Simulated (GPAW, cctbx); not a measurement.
## How far are the atoms of YSn3 from free atoms?

Aim: compute the bonding part of the density of YSn3, find which reflections carry it, and see how it biases an ordinary refinement.

The structure was built from the Cu3Au structure type, with a starting volume within about 10 % of a database entry's, and then relaxed; it need not be the stable form. All numbers below are calculated.

## Step 1: Relax the structure

The density hangs on the geometry, so cell and atoms are relaxed first, with the symmetry held. The cutoff is set higher than for the density because stress converges slowly with plane waves.

Settings: GPAW 26.7.0, PBE, 570 eV, 4×4×4 k-points, Fermi–Dirac width 0.1 eV, BFGS to 0.03 eV/Å.

```text
cell
1.0
     4.725259604    0.000000000    0.000000000
     0.000000000    4.725259604    0.000000000
     0.000000000    0.000000000    4.725259604
Y Sn
1 3
Direct
0.000000000 0.000000000 0.000000000
0.000000000 0.500000000 0.500000000
0.500000000 0.000000000 0.500000000
0.500000000 0.500000000 0.000000000
```

```console
$ OMP_NUM_THREADS=1 mpirun -n 4 gpaw python run.py > gpaw.log
```

```text
BFGS:    0      -18.589608        0.076058
BFGS:    1      -18.589844        0.068629
BFGS:    2      -18.590518        0.003749
cell  4.7121 4.7121 4.7121  90.00 90.00 90.00
volume 104.629 A^3, largest force 0.000 eV/A, largest stress 0.02 GPa
```

After 2 steps the volume has changed by -0.8 % and the energy by -0.001 eV; the largest stress left is 0.02 GPa. It took 37 s on 4 cores of Arm Neoverse N1 (shared host), peak memory 0.79 GiB.

Relaxed structure: Pm-3m (no. 221), a = 4.7121 Å, b = 4.7121 Å, c = 4.7121 Å, α = 90.00°, β = 90.00°, γ = 90.00°.

```csv
atom,mult.,x,y,z
Sn1,3,0,1/2,1/2
Y1,1,0,0,0
```

## Step 2: The all-electron density

X-rays see the whole electron density, so the PAW density is rebuilt with its core regions. Subtracting spherical free atoms from the same code cancels the cores and leaves the deformation density Δρ, the part due to bonding.

Settings: PBE, 450 eV, 5×5×5 k-points, Fermi–Dirac width 0.1 eV; primitive cell of 4 atoms.

```console
$ OMP_NUM_THREADS=1 mpirun -n 4 gpaw python run.py > gpaw.log
```

```text
|iter:   1|       0s |  -18.587239 | -0.10 |       |
|iter:   2|       1s |  -18.577674 | -2.35 | -1.56 |
|iter:   3|       2s |  -18.495500 | -1.92 | -1.59 |
...
|iter:   7|       5s |  -18.459221c| -5.93 | -3.88 |
|iter:   8|       6s |  -18.459223c| -6.76 | -4.25c|
|iter:   9|       7s |  -18.459223c| -7.63c| -5.16c|
```

```text
grid (48, 48, 48)  electrons 189.000  moved by bonding 0.593 e
deformation density beyond 0.5 A of the nuclei: max 0.033, min -0.059 e/A^3
atom        x       y       z   Voronoi charge  moment
Sn1    0.0000  0.5000  0.5000     -0.049       0.00
Sn2    0.5000  0.0000  0.5000     -0.049       0.00
Sn3    0.5000  0.5000  0.0000     -0.049       0.00
Y 4    0.0000  0.0000  0.0000      0.147       0.00
mean inner potential of superposed free atoms 20.443 V
total magnetic moment 0.000 muB
```

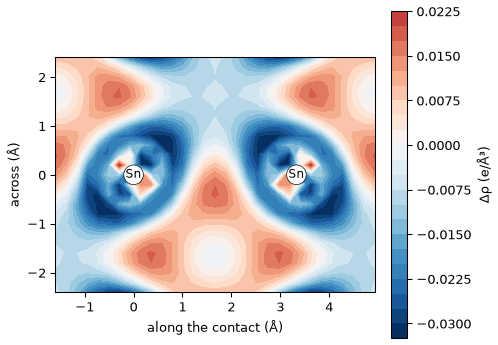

Deformation density in a plane through the shortest contact of the Sn atom at the origin; red gains electrons, blue loses them.

Sn gains most (-0.05 e) and Y loses most (+0.15 e), as electronegativity suggests. Along the shortest contact from the Sn atom at the map's origin, Sn–Sn at 3.33 Å, Δρ is +0.01 e/Å³ at the midpoint: little piles up between the atoms, as is usual in a metallic crystal, which this run finds. At the midpoints of other shortest contacts it is +0.01 (Sn–Y, 3.33 Å) e/Å³. Point values carry grid noise of about 0.01 e/Å³. The run needed 9 iterations, 16 s.

## Step 3: Structure factors

The Fourier components of Δρ, added to those of the free atoms, give the static X-ray structure factors; the Mott–Bethe relation turns them into the Fourier components V of the potential that fast electrons feel.

```text
static structure factors of the conventional cell: F in electrons, V (Mott-Bethe) in volts
   h  k  l      d  |F| table  |F| free   |F| DFT   change   |V| free  |V| DFT  change %
   0  1  0  4.7121    10.950    10.914    10.870   -0.044     0.084    0.126     50.9
   0  1  1  3.3320    10.423    10.412    10.523    0.111     0.286    0.232    -18.8
   1  1  1  2.7205   155.142   155.145   154.979   -0.166    10.977   11.031      0.5
   0  2  0  2.3560   148.893   148.852   148.550   -0.303     9.763    9.837      0.8
   0  2  1  2.1073     9.125     9.132     9.090   -0.042     0.363    0.372      2.3
   1  2  1  1.9237     8.823     8.815     8.693   -0.121     0.354    0.374      5.5
   0  2  2  1.6660   130.838   130.784   130.806    0.022     7.078    7.076     -0.0
   1  2  2  1.5707     8.067     8.021     8.025    0.004     0.322    0.322     -0.1
   0  3  0  1.5707     8.067     8.021     8.024    0.003     0.322    0.322     -0.1
   0  3  1  1.4901     7.840     7.789     7.824    0.035     0.312    0.309     -1.1
   1  3  1  1.4208   121.240   121.200   121.234    0.034     5.995    5.992     -0.1
   2  2  2  1.3603   118.508   118.475   118.569    0.095     5.717    5.709     -0.1
   0  3  2  1.3069     7.202     7.155     7.202    0.048     0.288    0.284     -1.2
   1  3  2  1.2594     7.002     6.962     7.001    0.039     0.281    0.278     -1.0
```

The largest X-ray change is -0.30 e on 020, 0.2 % of |F|. For electrons V goes as (Z − F)/g², so a change of F counts against Z − F, which is small at low angle and wherever the atoms' terms cancel: |V| of 011 moves by -18.8 % (0.29 to 0.23 V) against +1.1 % in |F|. The last three rows still change by up to 0.10 e; the table stops while the angles are still low. The tabulated Hartree–Fock atoms differ from the free DFT atoms by up to 0.05 e, so the choice of reference atom matters too.

## Step 4: Convergence

Cutoff and k-mesh: one is changed at a time, to find what the result needs.

| run | ΔF 020 (e) | ΔF 111 (e) | ΔF 121 (e) | q(Sn) (e) | moved (e) | time |
| --- | --- | --- | --- | --- | --- | --- |
| 450 eV 5×5×5 | -0.303 | -0.166 | -0.121 | -0.049 | 0.593 | 16 s |
| 250 eV 5×5×5 | -0.300 | -0.168 | -0.114 | -0.050 | 0.728 | 11 s |
| 350 eV 5×5×5 | -0.304 | -0.167 | -0.121 | -0.049 | 0.616 | 13 s |
| 750 eV 5×5×5 | -0.303 | -0.165 | -0.121 | -0.049 | 0.596 | 23 s |
| 450 eV 2×2×2 | -0.421 | -0.115 | -0.143 | -0.060 | 0.679 | 11 s |
| 450 eV 3×3×3 | -0.329 | -0.175 | -0.133 | -0.047 | 0.638 | 11 s |

Within 0.01 e of the base on all three: 250 eV 5×5×5, 350 eV 5×5×5 and 750 eV 5×5×5. The largest error, 0.118 e, comes with 450 eV 2×2×2. The moved charge is off by up to 23 % among these runs. Times are from shared hosts.

## Step 5: Refining ordinary atoms against data with bonding

Routine crystallography fits spherical atoms. To see the bias, intensities are simulated from tabulated atoms plus the DFT change ΔF, so that bonding alone can misfit (3430 reflections of the full sphere, merged to the counts below, to 0.5 Å, 1.5 % proportional noise plus counting noise, assumed isotropic U as listed, Δρ smeared by the mean U) and refined with cctbx over different ranges.

| range | data | R1 | GooF | U Sn1 (true 0.0035) | U Y1 (true 0.0038) | largest shift (Å) | Δρ max, min (e/Å³) |
| --- | --- | --- | --- | --- | --- | --- | --- |
| all data | 120 | 0.0028 | 0.96 | 0.0035 | 0.0038 | 0.0000 | 0.16, -0.30 |
| low resolution, d > 0.84 | 33 | 0.0026 | 1.06 | 0.0034 | 0.0037 | 0.0000 | 0.07, -0.12 |
| high order, d < 0.75 | 76 | 0.0031 | 0.95 | 0.0035 | 0.0038 | 0.0000 | 0.18, -0.17 |
| occupancies free, d > 0.7 | 53 | 0.0025 | 0.96 | 0.0034 | 0.0037 | 0.0000 | 0.09, -0.15 |

With all data GooF is 0.96, so at this noise the bonding hardly shows; the top residual peak, near noise level, lies 2.36 Å from Sn and 2.36 Å from Sn. No U is off by more than 3 s.u. at low resolution. Symmetry fixes every coordinate, so the shifts are zero by construction. With Sn1 held at 1 and the scale free, the other occupancies refine to Y1 0.999(0.001), within three s.u. of full.

## Step 6: Answer

Bonding moves 0.59 e in the primitive cell of YSn3 and changes the structure factors of the conventional cell in the table above by at most 0.30 e (020, 0.2 %), and among reflections above 2 % of the strongest by up to 1.4 % (121). The shortest bond, Sn–Sn, has Δρ = +0.01 e/Å³ at its midpoint, with no localised bond charge. Within 0.01 e of the base on all three: 250 eV 5×5×5, 350 eV 5×5×5 and 750 eV 5×5×5. The largest error, 0.118 e, comes with 450 eV 2×2×2. The moved charge is off by up to 23 % among these runs. With all data GooF is 0.96, so at this noise the bonding hardly shows. Limits: static density, frozen cores, no spin–orbit coupling.

[Outputs are excerpts: Python notices, other lines and further rows are left out; steps that failed or that the build refused (PBEsol, TPSS) are not shown.]

[Logs are printed without paths, hosts, clocks, repeated set-up lines and the standing remarks that a program may print on its own settings, such as how far it seeks lower states.]
